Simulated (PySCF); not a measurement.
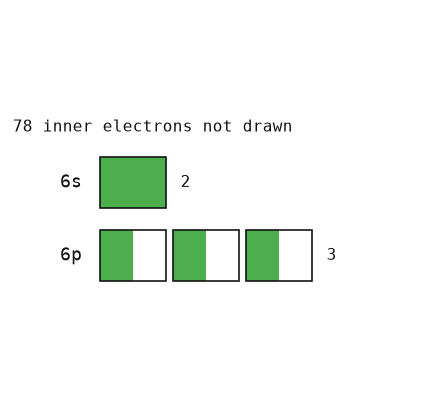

Figure 1. The outer shells of the nominal configuration: a box for each of the 2l + 1 orbitals, shaded by the share of the shell that is filled, with the electron count at the right.

## Atomic calculation, with input and output: At²⁺

At²⁺, configuration 1s2 2s2 2p6 3s2 3p6 3d10 4s2 4p6 4d10 4f14 5s2 5p6 5d10 6s2 6p3, multiplicity 4. Computed at this level: unrestricted M06, aug-cc-pwCVTZ-DK3 plus 1 even-tempered diffuse shell per l, spin-free X2C-1e, Gaussian nucleus (PySCF).

**Input**
```python
from pyscf import gto, scf, dft, mp, cc
import basis_set_exchange as bse
mol = gto.M(atom="At 0 0 0", charge=2, spin=3, symmetry="D2h",
            basis=gto.basis.parse(bse.get_basis("aug-cc-pwCVTZ-DK3", elements=["At"], fmt="nwchem", augment_diffuse=1)),
            nucmod="G")
mf = dft.UKS(mol, xc="M06").sfx2c1e()
mf.irrep_nelec = {'Ag': (12, 12), 'B1g': (3, 3), 'B2g': (3, 3), 'B3g': (3, 3), 'Au': (1, 1), 'B1u': (7, 6), 'B2u': (7, 6), 'B3u': (7, 6)}
mf.kernel()
```

The script is an equivalent of what the driver set up; the driver started from orbitals of its own, so the log can be shorter than this script's would be, and it computed the properties (radii, ⟨L²⟩, response) afterwards. It held the occupations shell by shell, which the script's counts by irreducible representation don't always enforce.

**Log (extracts)**
```
damping factor = 0
level_shift factor = 0
DIIS = <class 'pyscf.scf.diis.CDIIS'>
diis_start_cycle = 1
diis_space = 10
diis_damp = 0
SCF conv_tol = 1e-09
SCF conv_tol_grad = None
number electrons alpha = 43  beta = 40
XC functionals = M06
    Y. Zhao and D. G. Truhlar.,  Theor. Chem. Acc. 120, 215 (2008)
    Y. Zhao and D. G. Truhlar.,  Theor. Chem. Acc. 120, 215 (2008)
cycle= 1 E= -22870.3565921098  delta_E= -0.00891  |g|= 0.0829  |ddm|= 2.71
cycle= 2 E= -22870.3567699748  delta_E= -0.000178  |g|= 0.0446  |ddm|= 0.158
cycle= 3 E= -22870.3568528603  delta_E= -8.29e-05  |g|= 0.00572  |ddm|= 0.0492
cycle= 4 E= -22870.3568563456  delta_E= -3.49e-06  |g|= 0.000244  |ddm|= 0.00644
cycle= 5 E= -22870.3568563646  delta_E= -1.9e-08  |g|= 2.77e-05  |ddm|= 0.0021
cycle= 6 E= -22870.3568563649  delta_E= -3.2e-10  |g|= 2.24e-06  |ddm|= 0.000231
converged SCF energy = -22870.3568563649  <S^2> = 3.7504307  2S+1 = 4.0002154
```

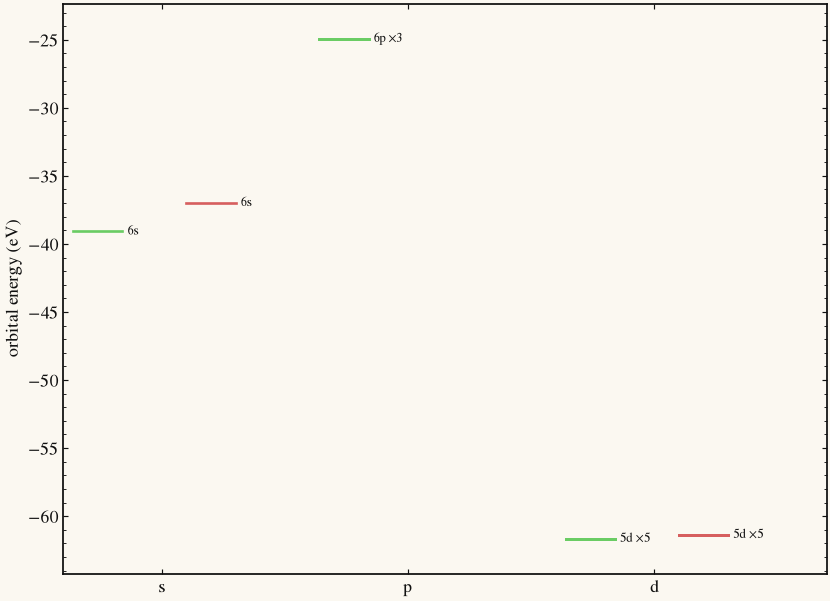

Figure 2. Orbital energies of the mean field, from the top down to −61.7 eV, by angular momentum, α spin at the left of each column and β at the right; ×n counts the orbitals under one label. The highest filled orbital is 6p α at −24.9 eV, the lowest empty one p β at −21.1 eV.

**Summary**

```
      quantity                      value
       outcome                  converged
  total energy        −22870.3569 hartree
          ⟨S²⟩                      3.750
SCF iterations                          6
      hardware  1 CPU thread, shared host
      CPU time    6.7 s (integrals apart)
```
